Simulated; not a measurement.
## Run report: TaN$_{2}$H$_{4}$Cl$_{2}$F, molecular dynamics (part 1 of 4)

The run: molecular dynamics of TaN$_{2}$H$_{4}$Cl$_{2}$F. Method and program: RKS PBE-D4/def2-SVP.

It belongs to a series of runs on one base structure; here: dynamics from the start. Figures and captions count atoms from 1; the log counts them from 0 in places.

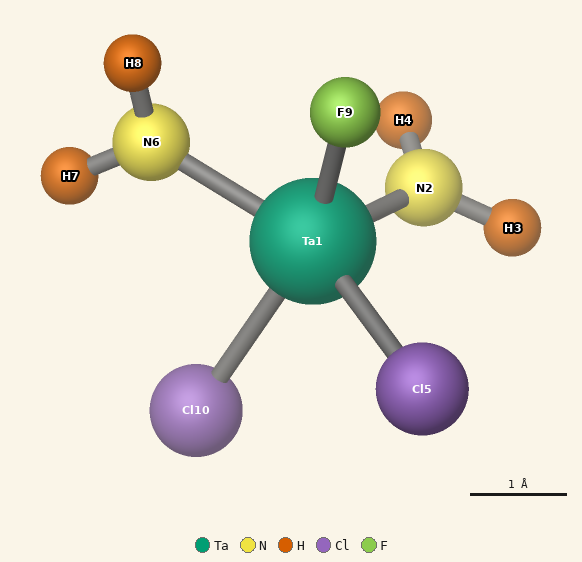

The starting structure (ball-and-stick view, seen at a tilt; atoms are numbered from 1 in the order of the input). Sticks mark near contacts. Bond lengths as drawn: Cl–Ta 2.36 to 2.37 Å, F–Ta 1.91 Å, H–N 1.02 to 1.03 Å and N–Ta 1.95 to 1.99 Å.

### Results in brief

| quantity | value |
| --- | --- |
| outcome | finished |
| mean temperature over the second half | 96 K |
| trajectory | 150 steps, 75 fs |
| ensemble | nve |
| temperature in the input | 300.0 K |
| time step | 0.5 fs |
| potential energy (last step) | −32338.9282 eV |
| mean-field energy (last step) | −32338.6669 eV |
| largest force (length of the vector) (last step) | 1.058 eV/Å |
| hardware | 4 threads of Intel Xeon (Granite Rapids), 32 GiB of memory available, shared host |
| wall time | 2.6 min (CPU time 9.5 min) |
| peak memory | 0.21 GiB |

### Remarks

So short a trajectory is not equilibrated.

### Input file
```yaml
crystal:
  periodic: [false, false, false]
  atoms:
    - { symbol: Ta, position_ang: [0.198445, 2.0e-06, -0.050667] }
    - { symbol: "N", position_ang: [2.142956, -0.134853, 0.057896] }
    - { symbol: H, position_ang: [2.633586, -0.240565, 0.95422] }
    - { symbol: H, position_ang: [2.801977, -0.134872, -0.726331] }
    - { symbol: Cl, position_ang: [-0.721903, 0.096907, 2.119406] }
    - { symbol: "N", position_ang: [-0.23627, 0.083479, -1.98834] }
    - { symbol: H, position_ang: [-0.526229, -0.716409, -2.56] }
    - { symbol: H, position_ang: [-0.465878, 0.973619, -2.446153] }
    - { symbol: F, position_ang: [-0.069745, 1.886272, -0.192904] }
    - { symbol: Cl, position_ang: [-0.41694, -2.281182, -0.237127] }
basis:
  gaussian: { orbitals: def2-SVP }
hamiltonian:
  xc: pbe
  dispersion: d4
md:
  timestep: 0.5
  n_steps: 150
  ensemble: nve
  temperature: 300.0
  initial_velocities: maxwell_boltzmann
  seed: 186741
```

Command:
```bash
dft run input.yaml --threads 4 --pin off --max-ram 5120MiB --backend cpu --events-out ev --progress --plain --runs-dir out
```

### Output
```
Engine: dft, x86_64-unknown-linux-gnu
Functional definition: PBE
  parameter kappa = 0.804
  parameter beta = 0.06672455060314922
  exchange = pbe_x(kappa = kappa, mu = beta*pi^2/3)
  correlation = pbe_c(beta = beta)
1418 factors; their error is unknown
mean field evaluation 1: about -32320.8421 eV, gradient 9.5e1 eV
mean field evaluation 2: about -32136.3412 eV, gradient 2.7e2 eV
mean field evaluation 4: about -32335.7517 eV, gradient 3.7e1 eV
mean field evaluation 8: about -32338.9281 eV, gradient 3.6e-1 eV
mean field evaluation 16: about -32338.8443 eV, gradient 1.8e-3 eV
mean field -32338.84430548 eV, -1188.4306081705 hartree, gradient 3.0e-5 eV, S^2 0.000000; 0 other end points of the search recorded, 0 dependent functions left out
the calculation of the forces begins
reference -32338.84437161 eV, -1188.4306106006 hartree; 37, 37 occupied and 93, 93 virtual orbitals, 1418 factors
md step     0: t =     0.00 fs  T =   300.0 K  F+E_penalty+E_count = -32339.10321092 eV  E_kin = 0.310224 eV  conserved = -32338.79298692 eV  (32 SCF iters)
these checks for a lower state are left out or cut short: starts, cluster_reference, orbital_swaps, neighbouring_geometries, increment
1418 factors; their error is unknown
mean field -32338.84165832 eV, -1188.4305108890 hartree, gradient 1.6e-5 eV, S^2 0.000000; 0 other end points of the search recorded, 0 dependent functions left out
the calculation of the forces begins
reference -32338.84172441 eV, -1188.4305133179 hartree; 37, 37 occupied and 93, 93 virtual orbitals, 1418 factors
md step     1: t =     0.50 fs  T =   297.1 K  F+E_penalty+E_count = -32339.10019541 eV  E_kin = 0.307269 eV  conserved = -32338.79292673 eV  (33 SCF iters, 3 dispersion substeps)
[... from here on the SCF iterations and repeated set-up lines of each step are left out, up to the last step ...]
md step     2: t =     1.00 fs  T =   289.4 K  F+E_penalty+E_count = -32339.09203038 eV  E_kin = 0.299253 eV  conserved = -32338.79277742 eV  (33 SCF iters, 3 dispersion substeps)
md step     3: t =     1.50 fs  T =   278.9 K  F+E_penalty+E_count = -32339.08104623 eV  E_kin = 0.288447 eV  conserved = -32338.79259884 eV  (33 SCF iters, 3 dispersion substeps)
md step     4: t =     2.00 fs  T =   268.4 K  F+E_penalty+E_count = -32339.07005013 eV  E_kin = 0.277598 eV  conserved = -32338.79245259 eV  (33 SCF iters, 3 dispersion substeps)
md step     5: t =     2.50 fs  T =   260.1 K  F+E_penalty+E_count = -32339.06135151 eV  E_kin = 0.268968 eV  conserved = -32338.79238346 eV  (33 SCF iters, 3 dispersion substeps)
md step     6: t =     3.00 fs  T =   254.9 K  F+E_penalty+E_count = -32339.05604451 eV  E_kin = 0.263635 eV  conserved = -32338.79240924 eV  (34 SCF iters, 3 dispersion substeps)
md step     7: t =     3.50 fs  T =   252.6 K  F+E_penalty+E_count = -32339.05371782 eV  E_kin = 0.261199 eV  conserved = -32338.79251862 eV  (34 SCF iters, 3 dispersion substeps)
md step     8: t =     4.00 fs  T =   251.4 K  F+E_penalty+E_count = -32339.05264564 eV  E_kin = 0.259974 eV  conserved = -32338.79267146 eV  (34 SCF iters, 3 dispersion substeps)
md step     9: t =     4.50 fs  T =   249.1 K  F+E_penalty+E_count = -32339.05042931 eV  E_kin = 0.257620 eV  conserved = -32338.79280896 eV  (34 SCF iters, 3 dispersion substeps)
md step    10: t =     5.00 fs  T =   243.8 K  F+E_penalty+E_count = -32339.04493680 eV  E_kin = 0.252067 eV  conserved = -32338.79286951 eV  (34 SCF iters, 3 dispersion substeps)
md step    11: t =     5.50 fs  T =   234.5 K  F+E_penalty+E_count = -32339.03526156 eV  E_kin = 0.242447 eV  conserved = -32338.79281424 eV  (33 SCF iters, 3 dispersion substeps)
md step    12: t =     6.00 fs  T =   222.1 K  F+E_penalty+E_count = -32339.02230307 eV  E_kin = 0.229651 eV  conserved = -32338.79265218 eV  (33 SCF iters, 3 dispersion substeps)
md step    13: t =     6.50 fs  T =   209.0 K  F+E_penalty+E_count = -32339.00859829 eV  E_kin = 0.216150 eV  conserved = -32338.79244780 eV  (34 SCF iters, 3 dispersion substeps)
md step    14: t =     7.00 fs  T =   198.3 K  F+E_penalty+E_count = -32338.99731206 eV  E_kin = 0.205015 eV  conserved = -32338.79229657 eV  (34 SCF iters, 3 dispersion substeps)
md step    15: t =     7.50 fs  T =   192.0 K  F+E_penalty+E_count = -32338.99077152 eV  E_kin = 0.198496 eV  conserved = -32338.79227503 eV  (33 SCF iters, 3 dispersion substeps)
md step    16: t =     8.00 fs  T =   190.4 K  F+E_penalty+E_count = -32338.98930502 eV  E_kin = 0.196910 eV  conserved = -32338.79239481 eV  (33 SCF iters, 3 dispersion substeps)
md step    17: t =     8.50 fs  T =   191.9 K  F+E_penalty+E_count = -32338.99106507 eV  E_kin = 0.198469 eV  conserved = -32338.79259569 eV  (33 SCF iters, 3 dispersion substeps)
md step    18: t =     9.00 fs  T =   193.6 K  F+E_penalty+E_count = -32338.99293964 eV  E_kin = 0.200157 eV  conserved = -32338.79278241 eV  (33 SCF iters, 3 dispersion substeps)
md step    19: t =     9.50 fs  T =   192.6 K  F+E_penalty+E_count = -32338.99200705 eV  E_kin = 0.199130 eV  conserved = -32338.79287686 eV  (33 SCF iters, 3 dispersion substeps)
md step    20: t =    10.00 fs  T =   187.5 K  F+E_penalty+E_count = -32338.98675131 eV  E_kin = 0.193900 eV  conserved = -32338.79285128 eV  (34 SCF iters, 3 dispersion substeps)
md step    21: t =    10.50 fs  T =   178.7 K  F+E_penalty+E_count = -32338.97752043 eV  E_kin = 0.184791 eV  conserved = -32338.79272942 eV  (33 SCF iters, 3 dispersion substeps)
md step    22: t =    11.00 fs  T =   167.9 K  F+E_penalty+E_count = -32338.96618359 eV  E_kin = 0.173617 eV  conserved = -32338.79256626 eV  (34 SCF iters, 3 dispersion substeps)
md step    23: t =    11.50 fs  T =   157.5 K  F+E_penalty+E_count = -32338.95528446 eV  E_kin = 0.162862 eV  conserved = -32338.79242249 eV  (33 SCF iters, 3 dispersion substeps)
md step    24: t =    12.00 fs  T =   149.6 K  F+E_penalty+E_count = -32338.94708331 eV  E_kin = 0.154738 eV  conserved = -32338.79234523 eV  (34 SCF iters, 3 dispersion substeps)
md step    25: t =    12.50 fs  T =   145.5 K  F+E_penalty+E_count = -32338.94280192 eV  E_kin = 0.150445 eV  conserved = -32338.79235727 eV  (34 SCF iters, 3 dispersion substeps)
md step    26: t =    13.00 fs  T =   144.9 K  F+E_penalty+E_count = -32338.94225518 eV  E_kin = 0.149802 eV  conserved = -32338.79245322 eV  (34 SCF iters, 3 dispersion substeps)
md step    27: t =    13.50 fs  T =   146.4 K  F+E_penalty+E_count = -32338.94394026 eV  E_kin = 0.151340 eV  conserved = -32338.79259999 eV  (34 SCF iters, 3 dispersion substeps)
md step    28: t =    14.00 fs  T =   147.8 K  F+E_penalty+E_count = -32338.94556725 eV  E_kin = 0.152823 eV  conserved = -32338.79274383 eV  (34 SCF iters, 3 dispersion substeps)
md step    29: t =    14.50 fs  T =   147.1 K  F+E_penalty+E_count = -32338.94491501 eV  E_kin = 0.152091 eV  conserved = -32338.79282446 eV  (34 SCF iters, 3 dispersion substeps)
md step    30: t =    15.00 fs  T =   143.1 K  F+E_penalty+E_count = -32338.94077369 eV  E_kin = 0.147976 eV  conserved = -32338.79279771 eV  (34 SCF iters, 3 dispersion substeps)
md step    31: t =    15.50 fs  T =   136.3 K  F+E_penalty+E_count = -32338.93361429 eV  E_kin = 0.140954 eV  conserved = -32338.79266041 eV  (34 SCF iters, 3 dispersion substeps)
md step    32: t =    16.00 fs  T =   128.8 K  F+E_penalty+E_count = -32338.92560945 eV  E_kin = 0.133147 eV  conserved = -32338.79246291 eV  (34 SCF iters, 3 dispersion substeps)
md step    33: t =    16.50 fs  T =   123.3 K  F+E_penalty+E_count = -32338.91983667 eV  E_kin = 0.127544 eV  conserved = -32338.79229297 eV  (33 SCF iters, 3 dispersion substeps)
md step    34: t =    17.00 fs  T =   122.5 K  F+E_penalty+E_count = -32338.91892317 eV  E_kin = 0.126690 eV  conserved = -32338.79223294 eV  (33 SCF iters, 3 dispersion substeps)
md step    35: t =    17.50 fs  T =   127.1 K  F+E_penalty+E_count = -32338.92379342 eV  E_kin = 0.131481 eV  conserved = -32338.79231235 eV  (33 SCF iters, 3 dispersion substeps)
md step    36: t =    18.00 fs  T =   136.1 K  F+E_penalty+E_count = -32338.93322097 eV  E_kin = 0.140730 eV  conserved = -32338.79249106 eV  (34 SCF iters, 3 dispersion substeps)
md step    37: t =    18.50 fs  T =   146.7 K  F+E_penalty+E_count = -32338.94443515 eV  E_kin = 0.151751 eV  conserved = -32338.79268465 eV  (33 SCF iters, 3 dispersion substeps)
md step    38: t =    19.00 fs  T =   156.3 K  F+E_penalty+E_count = -32338.95440918 eV  E_kin = 0.161597 eV  conserved = -32338.79281177 eV  (33 SCF iters, 3 dispersion substeps)
md step    39: t =    19.50 fs  T =   162.7 K  F+E_penalty+E_count = -32338.96112068 eV  E_kin = 0.168289 eV  conserved = -32338.79283126 eV  (33 SCF iters, 3 dispersion substeps)
md step    40: t =    20.00 fs  T =   165.8 K  F+E_penalty+E_count = -32338.96421205 eV  E_kin = 0.171461 eV  conserved = -32338.79275144 eV  (33 SCF iters, 3 dispersion substeps)
md step    41: t =    20.50 fs  T =   166.6 K  F+E_penalty+E_count = -32338.96488566 eV  E_kin = 0.172269 eV  conserved = -32338.79261686 eV  (34 SCF iters, 3 dispersion substeps)
md step    42: t =    21.00 fs  T =   167.0 K  F+E_penalty+E_count = -32338.96522710 eV  E_kin = 0.172743 eV  conserved = -32338.79248422 eV  (34 SCF iters, 3 dispersion substeps)
md step    43: t =    21.50 fs  T =   169.1 K  F+E_penalty+E_count = -32338.96731067 eV  E_kin = 0.174907 eV  conserved = -32338.79240366 eV  (34 SCF iters, 3 dispersion substeps)
md step    44: t =    22.00 fs  T =   174.1 K  F+E_penalty+E_count = -32338.97240421 eV  E_kin = 0.180000 eV  conserved = -32338.79240448 eV  (34 SCF iters, 3 dispersion substeps)
md step    45: t =    22.50 fs  T =   181.8 K  F+E_penalty+E_count = -32338.98049480 eV  E_kin = 0.188005 eV  conserved = -32338.79248971 eV  (34 SCF iters, 3 dispersion substeps)
md step    46: t =    23.00 fs  T =   191.1 K  F+E_penalty+E_count = -32338.99023999 eV  E_kin = 0.197605 eV  conserved = -32338.79263479 eV  (34 SCF iters, 3 dispersion substeps)
md step    47: t =    23.50 fs  T =   199.8 K  F+E_penalty+E_count = -32338.99936319 eV  E_kin = 0.206571 eV  conserved = -32338.79279181 eV  (33 SCF iters, 3 dispersion substeps)
md step    48: t =    24.00 fs  T =   205.5 K  F+E_penalty+E_count = -32339.00541564 eV  E_kin = 0.212514 eV  conserved = -32338.79290199 eV  (34 SCF iters, 3 dispersion substeps)
md step    49: t =    24.50 fs  T =   206.7 K  F+E_penalty+E_count = -32339.00670356 eV  E_kin = 0.213788 eV  conserved = -32338.79291515 eV  (33 SCF iters, 3 dispersion substeps)
md step    50: t =    25.00 fs  T =   203.3 K  F+E_penalty+E_count = -32339.00305522 eV  E_kin = 0.210240 eV  conserved = -32338.79281525 eV  (33 SCF iters, 3 dispersion substeps)
md step    51: t =    25.50 fs  T =   196.7 K  F+E_penalty+E_count = -32338.99604630 eV  E_kin = 0.203410 eV  conserved = -32338.79263677 eV  (33 SCF iters, 3 dispersion substeps)
md step    52: t =    26.00 fs  T =   189.5 K  F+E_penalty+E_count = -32338.98844839 eV  E_kin = 0.195992 eV  conserved = -32338.79245677 eV  (33 SCF iters, 3 dispersion substeps)
md step    53: t =    26.50 fs  T =   184.4 K  F+E_penalty+E_count = -32338.98303724 eV  E_kin = 0.190678 eV  conserved = -32338.79235950 eV  (33 SCF iters, 3 dispersion substeps)
md step    54: t =    27.00 fs  T =   182.7 K  F+E_penalty+E_count = -32338.98131211 eV  E_kin = 0.188923 eV  conserved = -32338.79238900 eV  (34 SCF iters, 3 dispersion substeps)
md step    55: t =    27.50 fs  T =   184.0 K  F+E_penalty+E_count = -32338.98282564 eV  E_kin = 0.190301 eV  conserved = -32338.79252451 eV  (33 SCF iters, 3 dispersion substeps)
md step    56: t =    28.00 fs  T =   186.4 K  F+E_penalty+E_count = -32338.98549728 eV  E_kin = 0.192803 eV  conserved = -32338.79269421 eV  (33 SCF iters, 3 dispersion substeps)
md step    57: t =    28.50 fs  T =   187.5 K  F+E_penalty+E_count = -32338.98670417 eV  E_kin = 0.193887 eV  conserved = -32338.79281718 eV  (33 SCF iters, 3 dispersion substeps)
md step    58: t =    29.00 fs  T =   185.4 K  F+E_penalty+E_count = -32338.98452350 eV  E_kin = 0.191680 eV  conserved = -32338.79284392 eV  (33 SCF iters, 3 dispersion substeps)
md step    59: t =    29.50 fs  T =   179.6 K  F+E_penalty+E_count = -32338.97851368 eV  E_kin = 0.185741 eV  conserved = -32338.79277243 eV  (33 SCF iters, 3 dispersion substeps)
md step    60: t =    30.00 fs  T =   171.3 K  F+E_penalty+E_count = -32338.96976782 eV  E_kin = 0.177128 eV  conserved = -32338.79263981 eV  (33 SCF iters, 3 dispersion substeps)
md step    61: t =    30.50 fs  T =   162.3 K  F+E_penalty+E_count = -32338.96035286 eV  E_kin = 0.167852 eV  conserved = -32338.79250042 eV  (34 SCF iters, 3 dispersion substeps)
md step    62: t =    31.00 fs  T =   154.8 K  F+E_penalty+E_count = -32338.95245836 eV  E_kin = 0.160053 eV  conserved = -32338.79240516 eV  (34 SCF iters, 3 dispersion substeps)
md step    63: t =    31.50 fs  T =   150.1 K  F+E_penalty+E_count = -32338.94758852 eV  E_kin = 0.155202 eV  conserved = -32338.79238679 eV  (34 SCF iters, 3 dispersion substeps)
md step    64: t =    32.00 fs  T =   148.5 K  F+E_penalty+E_count = -32338.94603664 eV  E_kin = 0.153584 eV  conserved = -32338.79245254 eV  (33 SCF iters, 3 dispersion substeps)
md step    65: t =    32.50 fs  T =   149.1 K  F+E_penalty+E_count = -32338.94676743 eV  E_kin = 0.154184 eV  conserved = -32338.79258294 eV  (33 SCF iters, 3 dispersion substeps)
md step    66: t =    33.00 fs  T =   149.9 K  F+E_penalty+E_count = -32338.94773351 eV  E_kin = 0.154999 eV  conserved = -32338.79273484 eV  (34 SCF iters, 3 dispersion substeps)
md step    67: t =    33.50 fs  T =   148.6 K  F+E_penalty+E_count = -32338.94656379 eV  E_kin = 0.153712 eV  conserved = -32338.79285223 eV  (33 SCF iters, 3 dispersion substeps)
md step    68: t =    34.00 fs  T =   143.7 K  F+E_penalty+E_count = -32338.94144495 eV  E_kin = 0.148560 eV  conserved = -32338.79288482 eV  (33 SCF iters, 3 dispersion substeps)
md step    69: t =    34.50 fs  T =   134.5 K  F+E_penalty+E_count = -32338.93189719 eV  E_kin = 0.139086 eV  conserved = -32338.79281111 eV  (34 SCF iters, 3 dispersion substeps)
md step    70: t =    35.00 fs  T =   122.3 K  F+E_penalty+E_count = -32338.91908800 eV  E_kin = 0.126432 eV  conserved = -32338.79265553 eV  (33 SCF iters, 3 dispersion substeps)
md step    71: t =    35.50 fs  T =   109.2 K  F+E_penalty+E_count = -32338.90543898 eV  E_kin = 0.112955 eV  conserved = -32338.79248398 eV  (33 SCF iters, 3 dispersion substeps)
md step    72: t =    36.00 fs  T =    97.9 K  F+E_penalty+E_count = -32338.89360562 eV  E_kin = 0.101232 eV  conserved = -32338.79237374 eV  (33 SCF iters, 3 dispersion substeps)
md step    73: t =    36.50 fs  T =    89.9 K  F+E_penalty+E_count = -32338.88529393 eV  E_kin = 0.092922 eV  conserved = -32338.79237207 eV  (33 SCF iters, 3 dispersion substeps)
md step    74: t =    37.00 fs  T =    85.2 K  F+E_penalty+E_count = -32338.88054060 eV  E_kin = 0.088071 eV  conserved = -32338.79246983 eV  (33 SCF iters, 3 dispersion substeps)
md step    75: t =    37.50 fs  T =    82.4 K  F+E_penalty+E_count = -32338.87784686 eV  E_kin = 0.085238 eV  conserved = -32338.79260928 eV  (33 SCF iters, 3 dispersion substeps)
md step    76: t =    38.00 fs  T =    79.6 K  F+E_penalty+E_count = -32338.87505417 eV  E_kin = 0.082336 eV  conserved = -32338.79271833 eV  (33 SCF iters, 3 dispersion substeps)
md step    77: t =    38.50 fs  T =    75.1 K  F+E_penalty+E_count = -32338.87045112 eV  E_kin = 0.077704 eV  conserved = -32338.79274723 eV  (33 SCF iters, 3 dispersion substeps)
md step    78: t =    39.00 fs  T =    68.5 K  F+E_penalty+E_count = -32338.86355377 eV  E_kin = 0.070867 eV  conserved = -32338.79268706 eV  (33 SCF iters, 3 dispersion substeps)
md step    79: t =    39.50 fs  T =    60.6 K  F+E_penalty+E_count = -32338.85526462 eV  E_kin = 0.062699 eV  conserved = -32338.79256586 eV  (33 SCF iters, 3 dispersion substeps)
md step    80: t =    40.00 fs  T =    53.2 K  F+E_penalty+E_count = -32338.84745265 eV  E_kin = 0.055021 eV  conserved = -32338.79243131 eV  (33 SCF iters, 3 dispersion substeps)
md step    81: t =    40.50 fs  T =    48.2 K  F+E_penalty+E_count = -32338.84221310 eV  E_kin = 0.049882 eV  conserved = -32338.79233140 eV  (33 SCF iters, 3 dispersion substeps)
md step    82: t =    41.00 fs  T =    47.2 K  F+E_penalty+E_count = -32338.84110932 eV  E_kin = 0.048809 eV  conserved = -32338.79229993 eV  (33 SCF iters, 3 dispersion substeps)
```
